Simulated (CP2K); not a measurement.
**C4H8 (1-butene): BLYP-D3(BJ)/DZVP-MOLOPT-SR-GTH (core potential)**

What is the vertical singlet–triplet gap of C4H8 (1-butene) at BLYP-D3(BJ)/DZVP-MOLOPT-SR-GTH (core potential)? 

The calculation is run with CP2K 2026.2.

1 further run of the same task is left out (set aside as unsound or not needed).

**1. The molecule**

The species is C4H8 (12 atoms), meant as a singlet with charge 0. As SMILES, `C=CCC`. Geometry: relaxed at PBE0-D4/def2-TZVP. This is one conformer, not always the lowest.

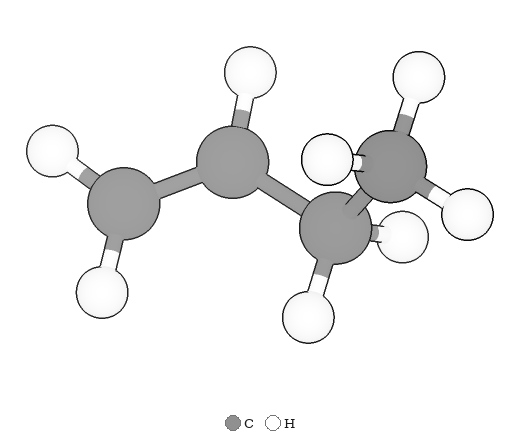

The structure, seen from a chosen angle (carbon grey, hydrogen white).

**2. The energy at BLYP-D3(BJ)/DZVP-MOLOPT-SR-GTH (core potential)**

molecule.xyz

```xyz
12

C     -0.102800     1.905000     0.560800
C      0.327700     0.889700    -0.174300
C     -0.446000    -0.352500    -0.465500
C      0.258200    -1.608200     0.036200
H     -1.092900     1.899200     1.007100
H      0.512900     2.778300     0.742300
H      1.330000     0.935100    -0.599700
H     -1.442300    -0.274800    -0.019600
H     -0.593000    -0.436900    -1.549400
H      1.253200    -1.704600    -0.406500
H      0.380200    -1.579000     1.121300
H     -0.308300    -2.506700    -0.218800
```

gas.inp

```
&GLOBAL
  PROJECT gas
  RUN_TYPE ENERGY
  PRINT_LEVEL MEDIUM
&END GLOBAL
&FORCE_EVAL
  METHOD QS
  &DFT
    BASIS_SET_FILE_NAME BASIS_MOLOPT
    POTENTIAL_FILE_NAME GTH_POTENTIALS
    CHARGE 0
    MULTIPLICITY 1
    &QS
      METHOD GPW
      EPS_DEFAULT 1.0E-10
    &END QS
    ! real-space grids
    &MGRID
      CUTOFF 400
      REL_CUTOFF 50
      NGRIDS 4
    &END MGRID
    ! isolated system
    &POISSON
      PERIODIC NONE
      POISSON_SOLVER MULTIPOLE
    &END POISSON
    &SCF
      SCF_GUESS ATOMIC
      EPS_SCF 1.0E-06
      MAX_SCF 30
      &OT ON
        MINIMIZER DIIS
        PRECONDITIONER FULL_ALL
      &END OT
      &OUTER_SCF
        EPS_SCF 1.0E-06
        MAX_SCF 5
      &END OUTER_SCF
    &END SCF
    &XC
      &XC_FUNCTIONAL BLYP
      &END XC_FUNCTIONAL
      &VDW_POTENTIAL
        POTENTIAL_TYPE PAIR_POTENTIAL
        &PAIR_POTENTIAL
          TYPE DFTD3(BJ)
          PARAMETER_FILE_NAME dftd3.dat
          REFERENCE_FUNCTIONAL BLYP
          R_CUTOFF 15
        &END PAIR_POTENTIAL
      &END VDW_POTENTIAL
    &END XC
    &PRINT
      &MOMENTS
        PERIODIC F
        REFERENCE COM
        MAX_MOMENT 1
      &END MOMENTS
      &MO_CUBES
        NLUMO 1
        NHOMO -1
        WRITE_CUBE F
      &END MO_CUBES
      &HIRSHFELD OFF
      &END HIRSHFELD
    &END PRINT
  &END DFT
  &SUBSYS
    &CELL
      ABC [angstrom] 9.8 12.3 9.7
      PERIODIC NONE
    &END CELL
    &TOPOLOGY
      COORD_FILE_NAME molecule.xyz
      COORD_FILE_FORMAT XYZ
      &CENTER_COORDINATES
      &END CENTER_COORDINATES
    &END TOPOLOGY
    &KIND C
      BASIS_SET DZVP-MOLOPT-SR-GTH-q4
      POTENTIAL GTH-BLYP-q4
    &END KIND
    &KIND H
      BASIS_SET DZVP-MOLOPT-SR-GTH-q1
      POTENTIAL GTH-BLYP-q1
    &END KIND
  &END SUBSYS
&END FORCE_EVAL
```

Started as:

```sh
OMP_NUM_THREADS=1 cp2k.psmp -i gas.inp -o gas.out
```

The program printed (excerpt; [...] marks lines left out):

```text
CP2K| version string:                                       CP2K version 2026.2
[...]
 GLOBAL| Method name                                                        CP2K
[...]
 GLOBAL| Run type                                                         ENERGY
[...]
 DFT| Spin restricted Kohn-Sham (RKS) calculation                            RKS
 DFT| Multiplicity                                                             1
[...]
 DFT| Charge                                                                   0
[...]
 FUNCTIONAL| BECKE88:
 FUNCTIONAL| LYP:
[...]
 QS| Method:                                                                 GPW
[...]
 QS| Density cutoff [a.u.]:                                                200.0
[...]
 QS| Relative density cutoff [a.u.]:                                        25.0
[...]
                             - Atoms:                                         12
[...]
                             - Spherical basis functions:                     92
[...]
 Number of electrons:                                                         24
[...]
     1 OT DIIS     0.15E+00    1.0     0.19790772       -24.7038131331 -2.47E+01
[...]
    22 OT DIIS     0.15E+00    1.0     0.00000066       -27.4077035403 -3.64E-11
  *** SCF run converged in    22 steps ***
[...]
  Overlap energy of the core charge distribution:               0.00000344703928
  Self energy of the core charge distribution:                -64.68774790190453
  Core Hamiltonian energy:                                     20.94182573710973
  Hartree energy:                                              26.12487845551966
  Exchange-correlation energy:                                 -9.77090866398779
  Dispersion energy:                                           -0.01575461407551
  Total energy:                                               -27.40770354029916
[...]
                     Mulliken Population Analysis
 #  Atom  Element  Kind  Atomic population                           Net charge
       1     C        1          4.114590                             -0.114590
       2     C        1          3.987317                              0.012683
       3     C        1          4.145564                             -0.145564
       4     C        1          4.228035                             -0.228035
       5     H        2          0.964760                              0.035240
       6     H        2          0.960265                              0.039735
       7     H        2          0.955455                              0.044545
       8     H        2          0.930237                              0.069763
       9     H        2          0.924395                              0.075605
      10     H        2          0.931379                              0.068621
      11     H        2          0.929119                              0.070881
      12     H        2          0.928884                              0.071116
[...]
  Dipole moment [Debye]
    X= -0.1866377E-01 Y= -0.3952530E+00 Z= -0.1503311E+00  Total=      0.4232880
[...]
 HOMO - LUMO gap [eV] :    5.729334
 ENERGY| Total FORCE_EVAL ( QS ) energy [hartree]            -27.407703540299163
[...]
```

Wall time 24 s (1 thread of Arm Neoverse V2, shared host); peak memory 0.9 GiB.

**3. The triplet, same level**

calc.inp

```
&GLOBAL
 PROJECT calc
 RUN_TYPE ENERGY
 PRINT_LEVEL MEDIUM
&END GLOBAL
&FORCE_EVAL
 METHOD QUICKSTEP
 &DFT
  BASIS_SET_FILE_NAME BASIS_MOLOPT
  POTENTIAL_FILE_NAME GTH_POTENTIALS
  CHARGE 0
  MULTIPLICITY 3
  UKS T
  ! Quickstep
  &QS
   METHOD GPW
   EPS_DEFAULT 1.0E-10
  &END QS
  ! plane-wave cutoff in Ry
  &MGRID
   CUTOFF 400
   REL_CUTOFF 50
   NGRIDS 4
  &END MGRID
  ! no periodic images
  &POISSON
   PERIODIC NONE
   POISSON_SOLVER MULTIPOLE
  &END POISSON
  &SCF
   SCF_GUESS ATOMIC
   EPS_SCF 1.0E-06
   MAX_SCF 50
   &OT ON
    MINIMIZER DIIS
    PRECONDITIONER FULL_SINGLE_INVERSE
   &END OT
   &OUTER_SCF
    EPS_SCF 1.0E-06
    MAX_SCF 10
   &END OUTER_SCF
  &END SCF
  &XC
   &XC_FUNCTIONAL BLYP
   &END XC_FUNCTIONAL
   &VDW_POTENTIAL
    POTENTIAL_TYPE PAIR_POTENTIAL
    &PAIR_POTENTIAL
     TYPE DFTD3(BJ)
     PARAMETER_FILE_NAME dftd3.dat
     REFERENCE_FUNCTIONAL BLYP
     R_CUTOFF 15
    &END PAIR_POTENTIAL
   &END VDW_POTENTIAL
  &END XC
  &PRINT
   &MOMENTS
    PERIODIC F
    REFERENCE COM
    MAX_MOMENT 1
   &END MOMENTS
   &MO_CUBES
    NLUMO 3
    NHOMO -1
    WRITE_CUBE F
   &END MO_CUBES
   &HIRSHFELD OFF
   &END HIRSHFELD
  &END PRINT
 &END DFT
 &SUBSYS
  &CELL
   ABC [angstrom] 9.8 12.3 9.7
   PERIODIC NONE
  &END CELL
  &COORD
   C      4.853350     7.919200     5.624850
   C      5.283850     6.903900     4.889750
   C      4.510150     5.661700     4.598550
   C      5.214350     4.406000     5.100250
   H      3.863250     7.913400     6.071150
   H      5.469050     8.792500     5.806350
   H      6.286150     6.949300     4.464350
   H      3.513850     5.739400     5.044450
   H      4.363150     5.577300     3.514650
   H      6.209350     4.309600     4.657550
   H      5.336350     4.435200     6.185350
   H      4.647850     3.507500     4.845250
  &END COORD
  &KIND C
   BASIS_SET DZVP-MOLOPT-SR-GTH-q4
   POTENTIAL GTH-BLYP-q4
  &END KIND
  &KIND H
   BASIS_SET DZVP-MOLOPT-SR-GTH-q1
   POTENTIAL GTH-BLYP-q1
  &END KIND
 &END SUBSYS
&END FORCE_EVAL
```

Started as:

```sh
OMP_NUM_THREADS=1 cp2k.psmp -i calc.inp -o calc.out
```

The program printed (excerpt; [...] marks lines left out):

```text
CP2K| version string:                                       CP2K version 2026.2
[...]
 GLOBAL| Method name                                                        CP2K
[...]
 GLOBAL| Run type                                                         ENERGY
[...]
 DFT| Spin unrestricted (spin-polarized) Kohn-Sham calculation               UKS
 DFT| Multiplicity                                                             3
[...]
 DFT| Charge                                                                   0
[...]
 FUNCTIONAL| BECKE88:
 FUNCTIONAL| LYP:
[...]
 QS| Method:                                                                 GPW
[...]
 QS| Density cutoff [a.u.]:                                                200.0
[...]
 QS| Relative density cutoff [a.u.]:                                        25.0
[...]
                             - Atoms:                                         12
[...]
                             - Spherical basis functions:                     92
[...]
 Number of electrons:                                                         13
[...]
     1 OT DIIS     0.80E-01    1.9     0.07796349       -24.6414996480 -2.46E+01
[...]
     5 OT DIIS     0.80E-01    2.1     0.00000057       -27.2445842285 -1.01E-09
  *** SCF run converged in     5 steps ***
[...]
  Overlap energy of the core charge distribution:               0.00000344703928
  Self energy of the core charge distribution:                -64.68774790190453
  Core Hamiltonian energy:                                     21.27975251706583
  Hartree energy:                                              26.01923035762860
  Exchange-correlation energy:                                 -9.84006803428991
  Dispersion energy:                                           -0.01575461407551
  Total energy:                                               -27.24458422853624
[...]
  Dipole moment [Debye]
    X= -0.1299941E-01 Y= -0.3015432E+00 Z= -0.1236068E+00  Total=      0.3261533
[...]
 HOMO - LUMO gap [eV] :    2.968105
 ENERGY| Total FORCE_EVAL ( QS ) energy [hartree]            -27.244584228536244
[...]
```

It took 2 min on 1 thread of Arm Neoverse V2, shared host; peak memory 1.1 GiB.

**4. Summary of results**

At BLYP-D3(BJ)/DZVP-MOLOPT-SR-GTH (core potential):

```
                                        quantity          value
                           singlet: total energy   -27.40770 Eh
                          singlet: dipole moment         0.42 D
                            singlet: HOMO energy       -5.85 eV
                            singlet: LUMO energy       -0.13 eV
                          singlet: HOMO–LUMO gap        5.73 eV
                      singlet: dispersion energy  -41.36 kJ/mol
                           triplet: total energy   -27.24458 Eh
                          triplet: dipole moment         0.33 D
     triplet: HOMO energy (highest over α and β)       -1.41 eV
                      triplet: dispersion energy  -41.36 kJ/mol
                                   triplet: ⟨S²⟩          2.006
vertical energy of the triplet above the singlet       4.439 eV
```

In words: At this shape the triplet lies 4.44 eV (428 kJ/mol) above the singlet.
